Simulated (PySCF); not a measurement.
CH5BrGeO: excited-state calculation

CH5BrGeO, SMILES C[O][GeH2][Br], computed with TDDFT PBE0/def2-SVPD, vertical, gas phase, core orbitals frozen in the response (PySCF 2.14.0).

The geometry comes from this level: GFN2-xTB. It belongs to a series of runs on one base structure; here: PBE0/def2-SVPD; 6 states; conv 1e-07.

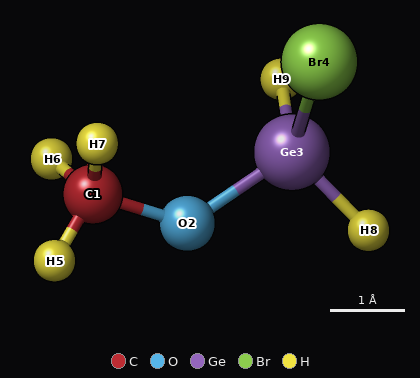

Figure 1. The structure (ball-and-stick view, seen at a tilt; atoms are numbered from 1 in the order of the input). Sticks mark near contacts. Bond lengths as drawn: Br–Ge 2.27 Å, C–H 1.09 Å, C–O 1.41 Å, Ge–H 1.50 to 1.52 Å and Ge–O 1.74 Å.

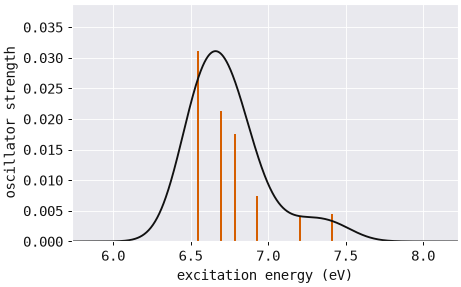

Figure 2. Computed excitations as sticks (degenerate states added up, dark ones marked on the axis), with a Gaussian envelope of 0.35 eV full width at half maximum, scaled to the tallest. Of the 6 states the lowest lies at 6.55 eV (f = 0.031); the strongest line is at 6.55 eV, or 189 nm (f = 0.031).

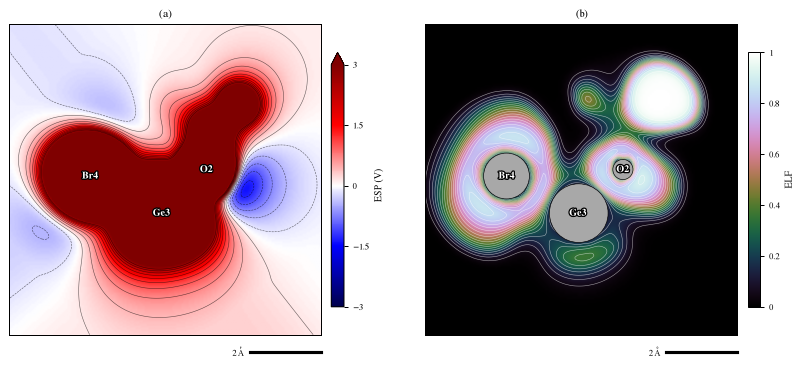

Figure 3. (a) molecular electrostatic potential; (b) ELF on the plane of atoms O2, Ge3 and Br4. Grey discs, where drawn, cover atomic cores. The section cuts through O, Ge and Br sites. Ge–O (1.74 Å): the ELF peaks at about 0.85 in the valence shell of O, 0.5 Å from its nucleus, and is about 0.30 at the midpoint. Ge–Br (2.27 Å): the ELF peaks at about 0.80 in the valence shell of Br, 1.0 Å from its nucleus, and is about 0.75 at the midpoint.

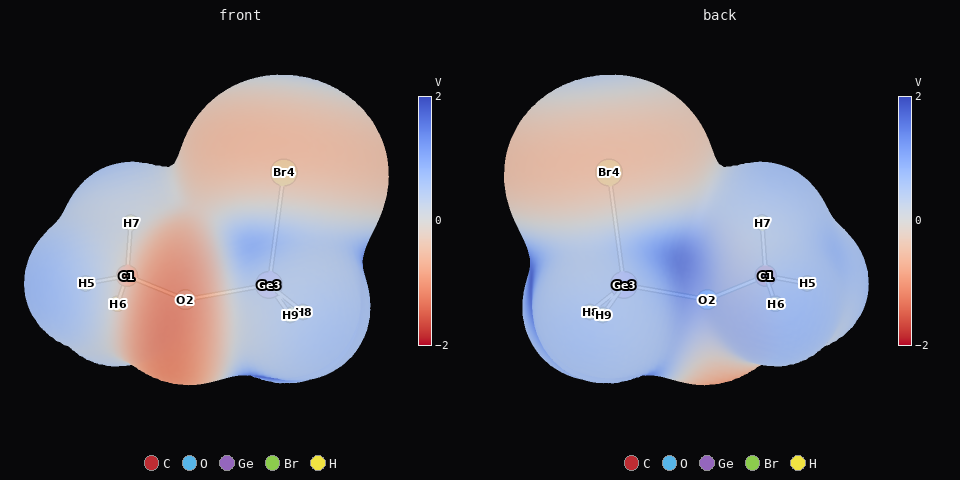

Figure 4. The molecular electrostatic potential painted on the density surface at 0.002 e/bohr³, seen at a tilt and from behind; red is negative and blue positive.

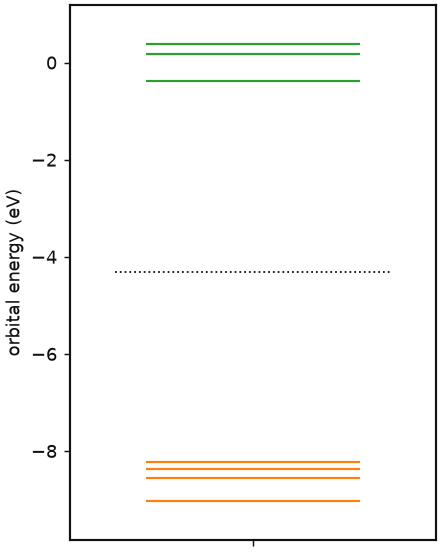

Figure 5. Orbital energies near the frontier; the dotted line parts filled from empty levels, and levels within 0.02 eV of each other stand side by side. Highest filled −8.23 eV, lowest empty −0.39 eV, 7.84 eV apart.

The input and output of the run follow.

## Input file
```
{"job": {"kind": "uv", "xc": "PBE0", "basis": "def2-SVPD", "nstates": 6, "ntriplets": 2, "tda": false, "scf": {"conv": 1e-07}}, "charge": 0, "multiplicity": 1}
C     -1.394825     0.344658    -0.132010
O     -0.397944    -0.382756     0.560129
Ge     1.291050    -0.558838     0.191963
Br     2.170236     1.516531    -0.106839
H     -2.239118     0.452636     0.549086
H     -1.720550    -0.192237    -1.025407
H     -1.041931     1.338575    -0.421911
H      1.795215    -1.190560     1.451441
H      1.551429    -1.322016    -1.091633
```

The first line tells a small driver script what to run in PySCF; the rest is the geometry in Å.

Launch command:
```bash
OMP_NUM_THREADS=1 python <driver script> task.json out
```

## Log
```
final grid: 75392 points
cycle   1  E = -4766.1055642975  dE = -1.337e+00  |g| = 7.450e-01  |ddm| = 3.754e+00
cycle   2  E = -4765.8704417157  dE =  2.351e-01  |g| = 1.329e+00  |ddm| = 2.106e+00
cycle   3  E = -4766.1980832961  dE = -3.276e-01  |g| = 1.479e-01  |ddm| = 1.414e+00
cycle   4  E = -4766.2018977558  dE = -3.814e-03  |g| = 5.250e-02  |ddm| = 2.101e-01
cycle   5  E = -4766.2023179209  dE = -4.202e-04  |g| = 8.048e-03  |ddm| = 6.087e-02
cycle   6  E = -4766.2023267784  dE = -8.858e-06  |g| = 1.608e-03  |ddm| = 1.147e-02
cycle   7  E = -4766.2023274360  dE = -6.576e-07  |g| = 3.709e-04  |ddm| = 2.632e-03
cycle   8  E = -4766.2023274743  dE = -3.834e-08  |g| = 9.123e-05  |ddm| = 5.681e-04
converged SCF energy = -4766.2023274743

Static polarisability (au): isotropic 67.752, principal 58.556 67.826 76.874

Singlet excitations
state   eV       nm        f      main configurations
  1   6.5455    189.4   0.03109   H->L 0.60, H-1->L 0.35
  2   6.6949    185.2   0.02139   H-1->L 0.58, H->L 0.31
  3   6.7859    182.7   0.01758   H-2->L 0.90
  4   6.9284    179.0   0.00747   H->L+1 0.90
  5   7.2077    172.0   0.00422   H-1->L+1 0.89
  6   7.4118    167.3   0.00453   H-3->L 0.60, H-2->L+1 0.32

Triplet excitations (Tamm-Dancoff, eV): 6.0595 6.2577
```

## Summary

```csv
quantity,value
outcome,converged
total energy,−4766.202327 hartree
HOMO,−8.23 eV
LUMO,−0.39 eV
dipole moment,1.35 D
mean polarisability,67.75 a.u.
lowest singlet excitation,6.55 eV
hardware,"1 CPU thread, shared host"
wall time,17 s
peak memory,0.67 GiB
```

## Notes

Settings chosen away from the usual ones: PBE0/def2-SVPD; 6 states; conv 1e-07. Spin–orbit coupling is left out, which matters for the heavy atoms.

Hardware used: one thread of AMD EPYC 7B13. The machine was shared with other jobs.
